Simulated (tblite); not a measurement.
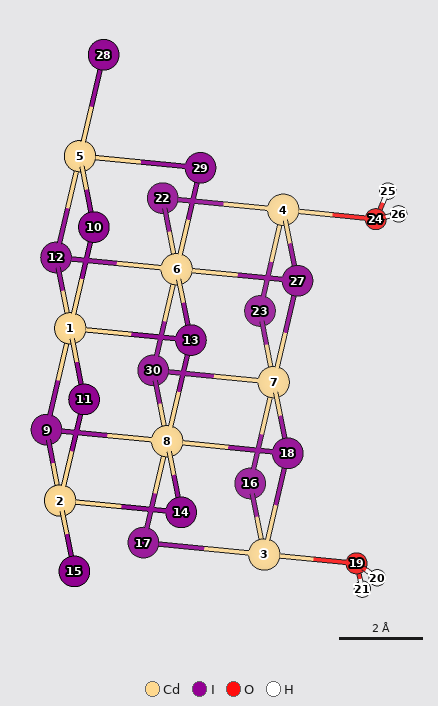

**Figure 1.** The starting structure (ball-and-stick view, seen at a tilt; atoms are numbered from 1 in the order of the input). Sticks mark near contacts. Bond lengths as drawn: Cd–I 2.98 to 3.00 Å, Cd–O 2.28 to 2.29 Å and H–O 0.99 Å.

Geometry relaxation, with input and output: Cd₈H₄I₁₆O₂ (part 1 of 2)

System: Cd₈H₄I₁₆O₂.
Method: GFN2-xTB geometry optimisation, gas phase (tblite 0.8.0).

### Log
```
step      E/eV     max force
  0   -2097.80849    2.137
  1   -2098.22272    1.994
  2   -2099.66746    3.766
  3   -2100.04291    1.378
  4   -2100.19190    0.745
  5   -2100.28584    0.966
  6   -2100.51982    1.722
  7   -2100.67539    1.506
  8   -2100.86671    0.702
  9   -2100.97134    0.702
 10   -2101.11725    0.635
 11   -2101.22873    0.381
 12   -2101.26944    0.388
 13   -2101.30675    0.375
 14   -2101.34287    0.357
 15   -2101.37078    0.398
 16   -2101.40907    0.418
 17   -2101.44306    0.466
 18   -2101.47678    0.457
 19   -2101.50480    0.317
 20   -2101.52586    0.332
 21   -2101.54333    0.241
 22   -2101.55859    0.213
 23   -2101.57190    0.242
 24   -2101.58358    0.216
 25   -2101.59649    0.284
 26   -2101.60895    0.199
 27   -2101.61795    0.206
 28   -2101.62458    0.196
 29   -2101.63039    0.168
 30   -2101.63876    0.176
 31   -2101.64983    0.177
 32   -2101.65943    0.141
 33   -2101.66506    0.118
 34   -2101.66860    0.121
 35   -2101.67302    0.111
 36   -2101.68010    0.141
 37   -2101.68875    0.148
 38   -2101.69684    0.221
 39   -2101.70441    0.237
 40   -2101.71180    0.183
 41   -2101.71888    0.148
 42   -2101.72510    0.129
 43   -2101.72986    0.132
 44   -2101.73403    0.125
 45   -2101.73915    0.102
 46   -2101.74707    0.150
 47   -2101.75600    0.150
 48   -2101.76345    0.159
 49   -2101.76922    0.161
 50   -2101.77443    0.116
 51   -2101.77911    0.105
 52   -2101.78525    0.142
 53   -2101.79269    0.200
 54   -2101.79949    0.152
 55   -2101.80428    0.136
 56   -2101.81034    0.142
 57   -2101.82110    0.197
 58   -2101.83290    0.195
 59   -2101.84213    0.165
 60   -2101.84877    0.185
 61   -2101.85256    0.171
 62   -2101.85653    0.140
 63   -2101.86386    0.153
 64   -2101.87356    0.199
 65   -2101.87914    0.095
 66   -2101.88190    0.089
 67   -2101.88420    0.083
 68   -2101.88773    0.111
 69   -2101.89163    0.118
 70   -2101.89479    0.117
 71   -2101.89695    0.131
 72   -2101.89862    0.104
 73   -2101.90035    0.090
 74   -2101.90228    0.102
 75   -2101.90424    0.093
 76   -2101.90632    0.131
 77   -2101.90908    0.137
 78   -2101.91248    0.098
 79   -2101.91534    0.097
 80   -2101.91730    0.077
 81   -2101.91916    0.082
 82   -2101.92161    0.109
 83   -2101.92485    0.123
 84   -2101.92824    0.126
 85   -2101.93091    0.107
 86   -2101.93291    0.098
 87   -2101.93505    0.073
 88   -2101.93718    0.142
 89   -2101.93882    0.128
 90   -2101.94032    0.100
 91   -2101.94169    0.058
 92   -2101.94300    0.054
 93   -2101.94435    0.088
 94   -2101.94601    0.116
 95   -2101.94826    0.135
 96   -2101.95200    0.137
 97   -2101.95689    0.099
 98   -2101.96084    0.097
 99   -2101.96259    0.077
100   -2101.96375    0.123
101   -2101.96516    0.059
102   -2101.96912    0.144
103   -2101.97215    0.190
104   -2101.97526    0.156
105   -2101.97724    0.097
106   -2101.97965    0.079
107   -2101.98312    0.120
108   -2101.98760    0.135
109   -2101.99107    0.126
110   -2101.99372    0.119
111   -2101.99187    0.453
112   -2101.99725    0.064
113   -2101.99858    0.070
114   -2102.00240    0.083
115   -2102.00404    0.096
116   -2102.00678    0.191
117   -2102.00980    0.137
118   -2102.01315    0.060
119   -2102.01420    0.072
120   -2102.01531    0.069
121   -2102.01671    0.061
122   -2102.01874    0.085
123   -2102.02055    0.071
124   -2102.02135    0.048
125   -2102.02171    0.045
126   -2102.02227    0.051
127   -2102.02330    0.104
128   -2102.02517    0.136
129   -2102.02733    0.142
130   -2102.02883    0.067
131   -2102.02952    0.079
132   -2102.03008    0.066
133   -2102.03084    0.073
134   -2102.03256    0.067
135   -2102.03335    0.072
136   -2102.03392    0.074
137   -2102.03447    0.066
138   -2102.03544    0.076
139   -2102.03643    0.060
140   -2102.03708    0.053
141   -2102.03743    0.039
142   -2102.03776    0.037
143   -2102.03842    0.033
144   -2102.03920    0.043
145   -2102.03996    0.044
146   -2102.04044    0.041
147   -2102.04073    0.046
148   -2102.04092    0.020
```

### Trajectory as extended XYZ (Å, eV, eV/Å), 16 of the 24 frames kept, from step=0 to step=148
```
30
Properties=species:S:1:pos:R:3:forces:R:3 step=0 energy=-2097.80849
Cd   -3.8769    2.2441   -0.4194   -0.6410   0.3600   1.0600
Cd   -6.0050   -1.4234   -0.4247   -1.1170  -0.6200   1.7130
Cd    0.3634   -5.1003   -0.4168   -0.5020   1.1790  -0.9710
Cd    4.5975    2.2503   -0.4240   -1.1970  -0.2170  -0.9930
Cd   -1.7628    5.9167   -0.4144   -0.0320   1.2830   1.6950
Cd    0.3549    2.2454   -0.4204   -0.3240   0.6170   0.1890
Cd    2.4783   -1.4243   -0.4211    0.0220  -0.0200  -0.8310
Cd   -1.7584   -1.4233   -0.4163   -0.7010  -0.0430   0.1890
I    -3.8791   -0.2041   -2.1382   -0.1540   0.0230  -0.3920
I    -3.8846    4.6931    1.3038   -0.0650  -0.1760  -0.6500
I    -6.0039    1.0208    1.3001    0.1220   0.1510  -0.6530
I    -1.7643    3.4679   -2.1378   -0.0910   0.1320  -0.3930
I    -1.7652    1.0227    1.3072    0.1580  -0.0810  -0.0050
I    -3.8796   -2.6506    1.2995    0.2360  -0.0320  -0.4250
I    -8.1240   -2.6449    1.3024    0.6550   0.3270  -0.9920
I     2.4763   -3.8734   -2.1315   -0.1020  -0.4090   0.5260
I    -1.7614   -3.8721   -2.1369    0.4500  -0.8180   0.3490
I     0.3571   -2.6534    1.3012    0.4190  -0.5770   0.2860
O     1.9802   -6.0330    0.9012   -0.2300  -1.0360   0.2320
H     1.6090   -6.3492    1.7587    0.4640   0.1880  -0.4960
H     2.3979   -6.8047    0.4527   -0.0770   0.4860   0.4750
I     2.4773    3.4714   -2.1380    0.9240   0.0250   0.3360
I     4.6016   -0.1974   -2.1312    0.2700   0.3070   0.5380
O     6.2166    1.3048    0.8972    0.7400   0.8810   0.7020
H     7.1018    1.7241    0.7278   -0.7210  -0.5940   0.3530
H     6.0089    1.4270    1.8594    0.3370  -0.1970  -0.8100
I     2.4789    1.0243    1.3015    0.6920  -0.0560   0.3100
I    -1.7624    8.3664    1.3034    0.0420  -0.7360  -0.9870
I     0.3588    4.6943    1.3002    0.1600  -0.1970  -0.4160
I     0.3593   -0.2016   -2.1344    0.2650  -0.1480   0.0600
30
Properties=species:S:1:pos:R:3:forces:R:3 step=2 energy=-2099.66746
Cd   -3.9456    2.2826   -0.3060   -0.2140   0.1230   0.3750
Cd   -6.1252   -1.4905   -0.2398   -0.0420  -0.0630   0.5500
Cd    0.3094   -4.9725   -0.5213   -0.1100   0.5270  -0.2920
Cd    4.4677    2.2264   -0.5309   -0.4870  -0.1960  -0.3010
Cd   -1.7659    6.0550   -0.2314    0.0270   0.0640   0.5390
Cd    0.3194    2.3125   -0.4006   -0.2140   0.3500  -0.0040
Cd    2.4800   -1.4261   -0.5112   -0.0110  -0.0020  -0.4440
Cd   -1.8348   -1.4277   -0.3964   -0.4080   0.0090  -0.0060
I    -3.8979   -0.2024   -2.1777   -0.2440  -0.0550   0.0380
I    -3.8932    4.6746    1.2338   -0.2140   0.0380  -0.2760
I    -5.9919    1.0382    1.2298   -0.1400   0.1700  -0.2760
I    -1.7746    3.4844   -2.1775   -0.0750   0.2430   0.0370
I    -1.7477    1.0137    1.3071    0.1030  -0.0570   0.0360
I    -3.8537   -2.6550    1.2539    0.1120  -0.1480  -0.1700
I    -8.0530   -2.6096    1.1936   -0.2050  -0.1610  -0.2870
I     2.4669   -3.9184   -2.0750    0.1940  -0.2790   0.2020
I    -1.7130   -3.9621   -2.0995   -0.0180  -0.4970  -0.0070
I     0.4029   -2.7156    1.3317    0.2790  -0.2690   0.1360
O     1.9507   -6.0957    0.9046   -0.7080   2.0660  -1.2520
H     1.6452   -6.3451    1.7415   -0.4520  -0.7020   1.9530
H     2.4070   -6.7858    0.4888    1.1620  -1.6140  -0.6400
I     2.5783    3.4751   -2.1020    0.4170   0.2630  -0.0110
I     4.6323   -0.1653   -2.0734    0.3270  -0.0310   0.1990
O     6.2487    1.3692    0.9314   -2.7190  -1.0050  -2.4050
H     7.0780    1.6849    0.7600    3.3240   1.0560  -0.3480
H     6.0391    1.4126    1.8191   -0.3970   0.0990   2.8460
I     2.5538    1.0177    1.3346    0.3670  -0.0970   0.1380
I    -1.7577    8.2866    1.1952    0.0360   0.2640  -0.2800
I     0.3771    4.6732    1.2555    0.1900  -0.0300  -0.1690
I     0.3881   -0.2177   -2.1268    0.1200  -0.0680   0.1190
30
Properties=species:S:1:pos:R:3:forces:R:3 step=3 energy=-2100.04291
Cd   -3.9690    2.2958   -0.2671   -0.0410   0.0270   0.1140
Cd   -6.1606   -1.5108   -0.1778    0.7910   0.3980  -0.1440
Cd    0.2921   -4.9274   -0.5562    0.1510   0.2350   0.0600
Cd    4.4227    2.2165   -0.5665   -0.1270  -0.2530   0.0560
Cd   -1.7665    6.0958   -0.1701    0.0460  -0.8910  -0.1510
Cd    0.3059    2.3373   -0.3948   -0.1690   0.2400  -0.0920
Cd    2.4805   -1.4268   -0.5441    0.0110  -0.0110  -0.3020
Cd   -1.8631   -1.4289   -0.3906   -0.2870   0.0320  -0.0930
I    -3.9066   -0.2026   -2.1893   -0.2360  -0.0690   0.1400
I    -3.8987    4.6697    1.2092   -0.2570   0.1570  -0.1280
I    -5.9904    1.0456    1.2051   -0.2660   0.1470  -0.1260
I    -1.7787    3.4924   -2.1891   -0.0610   0.2410   0.1400
I    -1.7411    1.0103    1.3075    0.0770  -0.0460   0.0440
I    -3.8446   -2.6584    1.2380    0.0470  -0.1980  -0.0690
I    -8.0360   -2.6020    1.1582   -1.0060  -0.6240   0.2920
I     2.4668   -3.9356   -2.0554    0.3160  -0.2260   0.0810
I    -1.6993   -3.9955   -2.0888   -0.3420  -0.3130  -0.2450
I     0.4204   -2.7379    1.3428    0.2280  -0.1640   0.0920
O     1.9322   -6.0952    0.8919   -0.5940   0.9260  -0.7300
H     1.6525   -6.3504    1.7571   -0.1070  -0.3440   0.9660
H     2.4231   -6.7963    0.4934    0.6640  -0.7970  -0.2150
I     2.6137    3.4801   -2.0918    0.1050   0.4430  -0.2350
I     4.6459   -0.1562   -2.0535    0.3470  -0.1770   0.0690
O     6.2284    1.3807    0.9149   -0.8740  -0.0130  -1.0650
H     7.1086    1.6832    0.7655    1.1160   0.2020   0.0100
H     6.0432    1.4081    1.8393   -0.0740  -0.0250   1.1030
I     2.5812    1.0144    1.3465    0.2530  -0.1080   0.0870
I    -1.7559    8.2681    1.1600    0.0380   1.1920   0.2970
I     0.3851    4.6666    1.2399    0.1980   0.0520  -0.0710
I     0.3982   -0.2234   -2.1231    0.0530  -0.0320   0.1150
30
Properties=species:S:1:pos:R:3:forces:R:3 step=5 energy=-2100.28584
Cd   -3.9763    2.3001   -0.2527    0.0080  -0.0020   0.0470
Cd   -6.1420   -1.5026   -0.1647    0.3380   0.1220   0.1030
Cd    0.2936   -4.9066   -0.5625    0.1490   0.1610   0.0960
Cd    4.4062    2.2039   -0.5732   -0.0680  -0.2110   0.1000
Cd   -1.7645    6.0754   -0.1575    0.0600  -0.3510   0.1010
Cd    0.2960    2.3533   -0.3974   -0.1030   0.1910  -0.1220
Cd    2.4815   -1.4276   -0.5648    0.0580  -0.0370  -0.2390
Cd   -1.8818   -1.4282   -0.3933   -0.2120  -0.0010  -0.1220
I    -3.9184   -0.2052   -2.1867   -0.2180  -0.0470   0.1270
I    -3.9109    4.6753    1.1980   -0.2680   0.1920  -0.0640
I    -6.0013    1.0536    1.1939   -0.3020   0.1370  -0.0630
I    -1.7824    3.5043   -2.1865   -0.0710   0.2140   0.1270
I    -1.7364    1.0076    1.3094    0.0540  -0.0330   0.0380
I    -3.8405   -2.6676    1.2315    0.0210  -0.2150  -0.0120
I    -8.0685   -2.6231    1.1579   -0.5610  -0.3630   0.0020
I     2.4802   -3.9491   -2.0472    0.3310  -0.1930   0.0480
I    -1.7099   -4.0167   -2.0960   -0.3440  -0.2520  -0.2330
I     0.4341   -2.7500    1.3493    0.1920  -0.1100   0.0650
O     1.9083   -6.0846    0.8719   -0.1190  -0.8150   0.1980
H     1.6567   -6.3574    1.7788    0.2540   0.1870  -0.4840
H     2.4426   -6.8127    0.4945   -0.1730   0.4180   0.3020
I     2.6269    3.4995   -2.0987    0.0520   0.4140  -0.2220
I     4.6637   -0.1615   -2.0457    0.3270  -0.2080   0.0350
O     6.2081    1.3942    0.8928    0.5700   0.5570   0.5460
H     7.1380    1.6818    0.7694   -0.5360  -0.3190   0.1360
H     6.0449    1.4040    1.8617    0.1300  -0.0760  -0.6450
I     2.5983    1.0090    1.3530    0.1900  -0.1050   0.0590
I    -1.7539    8.3070    1.1600    0.0330   0.6650   0.0030
I     0.3954    4.6673    1.2333    0.1990   0.0840  -0.0150
I     0.4027   -0.2260   -2.1175    0.0100  -0.0080   0.0880
30
Properties=species:S:1:pos:R:3:forces:R:3 step=6 energy=-2100.51982
Cd   -3.9974    2.3123   -0.2122    0.1590  -0.0880  -0.1550
Cd   -6.1237   -1.4987   -0.1094   -0.0310  -0.1140   0.1680
Cd    0.2933   -4.8490   -0.5845    0.2080  -0.0570   0.2490
Cd    4.3583    2.1730   -0.5958    0.1290  -0.1370   0.2660
Cd   -1.7595    6.0576   -0.1031    0.0830   0.0940   0.1720
Cd    0.2717    2.3955   -0.4034    0.0180   0.0570  -0.2120
Cd    2.4857   -1.4308   -0.6192    0.1720  -0.1020  -0.0660
Cd   -1.9299   -1.4281   -0.3993   -0.0370  -0.0370  -0.2120
I    -3.9486   -0.2110   -2.1831   -0.1740  -0.0140   0.1340
I    -3.9420    4.6887    1.1681   -0.3010   0.3010   0.1010
I    -6.0287    1.0742    1.1641   -0.4110   0.1100   0.1010
I    -1.7926    3.5338   -2.1829   -0.0770   0.1600   0.1330
I    -1.7245    1.0009    1.3138    0.0030  -0.0050   0.0200
I    -3.8296   -2.6913    1.2144   -0.0420  -0.2710   0.1340
I    -8.1241   -2.6611    1.1371   -0.2080  -0.1520  -0.1790
I     2.5125   -3.9843   -2.0245    0.3930  -0.1150  -0.0470
I    -1.7317   -4.0730   -2.1100   -0.4340  -0.0960  -0.2740
I     0.4695   -2.7819    1.3661    0.1130   0.0240   0.0160
O     1.8650   -6.1080    0.8501    0.2560  -1.3260   0.6190
H     1.6769   -6.3611    1.7908    0.2060   0.3680  -0.9380
H     2.4660   -6.8197    0.5125   -0.5160   0.7700   0.3150
I     2.6648    3.5457   -2.1121   -0.1200   0.4080  -0.2570
I     4.7088   -0.1733   -2.0239    0.2980  -0.3100  -0.0640
O     6.1979    1.4403    0.8840    1.2610   0.5530   1.0340
H     7.1657    1.6662    0.7841   -1.2010  -0.3830   0.0820
H     6.0561    1.3944    1.8676    0.0830  -0.0070  -1.1110
I     2.6429    0.9956    1.3700    0.0370  -0.1060   0.0030
I    -1.7488    8.3742    1.1396    0.0270   0.2460  -0.1830
I     0.4220    4.6688    1.2163    0.2120   0.1710   0.1310
I     0.4142   -0.2327   -2.1043   -0.1040   0.0580   0.0200
30
Properties=species:S:1:pos:R:3:forces:R:3 step=8 energy=-2100.86671
Cd   -4.0176    2.3242   -0.1623    0.2590  -0.1490  -0.2620
Cd   -6.1008   -1.5020   -0.0151   -0.5270  -0.3870   0.2270
Cd    0.3043   -4.7660   -0.6027    0.0340  -0.2310   0.1510
Cd    4.2936    2.1193   -0.6135    0.1800   0.1010   0.1900
Cd   -1.7463    6.0398   -0.0102    0.0780   0.6580   0.2330
Cd    0.2366    2.4622   -0.4277    0.1630  -0.0810  -0.2940
Cd    2.5049   -1.4433   -0.7045    0.3580  -0.2080   0.1410
Cd   -2.0044   -1.4305   -0.4237    0.1510  -0.0960  -0.2930
I    -4.0064   -0.2207   -2.1675   -0.1140   0.0360   0.1100
I    -4.0099    4.7298    1.1306   -0.3040   0.3480   0.2260
I    -6.0985    1.1132    1.1265   -0.4520   0.0890   0.2240
I    -1.8135    3.5898   -2.1674   -0.0890   0.0830   0.1080
I    -1.7066    0.9906    1.3216   -0.0670   0.0360  -0.0370
I    -3.8157   -2.7461    1.1991   -0.0710  -0.3110   0.2920
I    -8.2196   -2.7275    1.0927    0.2550   0.1190  -0.3510
I     2.5884   -4.0450   -1.9936    0.3760  -0.0190  -0.1110
I    -1.7913   -4.1653   -2.1475   -0.2260   0.0230  -0.0870
I     0.5305   -2.8274    1.3926    0.0240   0.1990  -0.0130
O     1.8094   -6.1835    0.8358    0.0480  -0.4440   0.1700
H     1.7082   -6.3573    1.7842   -0.0600   0.1520  -0.1320
H     2.4865   -6.8120    0.5449   -0.0660   0.1430  -0.0680
I     2.7160    3.6411   -2.1477   -0.1220   0.1730  -0.0780
I     4.7970   -0.2125   -1.9956    0.2140  -0.3430  -0.1210
O     6.2213    1.5225    0.8998    0.3060   0.2180   0.1730
H     7.1783    1.6377    0.8063   -0.1380  -0.0610  -0.0510
H     6.0730    1.3837    1.8475   -0.0580   0.0010  -0.1560
I     2.7118    0.9677    1.3957   -0.1570  -0.1180  -0.0380
I    -1.7393    8.4898    1.0958    0.0230  -0.2910  -0.3540
I     0.4773    4.6829    1.2006    0.2260   0.2240   0.2890
I     0.4233   -0.2381   -2.0834   -0.2430   0.1380  -0.0870
30
Properties=species:S:1:pos:R:3:forces:R:3 step=20 energy=-2101.52586
Cd   -4.0856    2.3635   -0.0145   -0.0380   0.0230  -0.0330
Cd   -6.2163   -1.5890    0.2984   -0.0130  -0.0020   0.0130
Cd    0.3519   -4.8020   -0.6327    0.1170  -0.1260   0.0210
Cd    4.3233    2.0896   -0.6263    0.1570  -0.0290   0.0280
Cd   -1.7283    6.1854    0.3028   -0.0070   0.0090   0.0110
Cd    0.3377    2.6319   -0.5839   -0.0980  -0.0640   0.0020
Cd    2.7478   -1.5856   -0.7714   -0.1830   0.0980  -0.0440
Cd   -2.1012   -1.6010   -0.5777    0.0100   0.1170   0.0030
I    -4.2122   -0.2237   -2.0248    0.0280  -0.0910   0.0750
I    -4.2474    4.9328    1.1046   -0.0110   0.0910   0.1080
I    -6.3934    1.2193    1.0994   -0.0870  -0.0370   0.1100
I    -1.9115    3.7712   -2.0262    0.0920   0.0190   0.0740
I    -1.7618    1.0224    1.2132   -0.0070   0.0030  -0.0370
I    -3.7884   -2.9397    1.2844   -0.0700   0.0860   0.0260
I    -8.4295   -2.9159    0.8193    0.0560  -0.0050  -0.0880
I     2.8456   -4.2069   -1.9200    0.0180  -0.0690  -0.0070
I    -1.8395   -4.2958   -2.1276    0.0290  -0.0150  -0.0620
I     0.6488   -2.8023    1.2964   -0.0420  -0.0360  -0.0020
O     1.6429   -6.4501    0.8016   -0.1630   0.0880  -0.1330
H     1.7072   -6.3111    1.7493   -0.1450   0.0430   0.2940
H     2.5036   -6.7923    0.5509    0.1920  -0.1650  -0.2140
I     2.8068    3.7455   -2.1287    0.0250  -0.0180  -0.0590
I     5.0650   -0.3609   -1.9099    0.0830   0.0240   0.0060
O     6.3070    1.8045    0.9274   -0.1700   0.0790  -0.1340
H     7.2320    1.5898    0.7980    0.2930   0.0340  -0.1490
H     6.0751    1.4005    1.7686   -0.1270  -0.0010   0.2180
I     2.7304    0.8457    1.2974   -0.0010   0.0470   0.0080
I    -1.6828    8.7645    0.8237    0.0320  -0.0370  -0.0860
I     0.6540    4.7595    1.2833   -0.1060   0.0140   0.0240
I     0.4092   -0.2323   -2.0641    0.1360  -0.0810   0.0280
```

Time and hardware: the GFN2-xTB geometry optimisation behind this (30 atoms in its input) took 11 s of wall time on 2 threads of Arm Neoverse V2, with a peak memory of 0.16 GiB. The host was shared with other jobs.
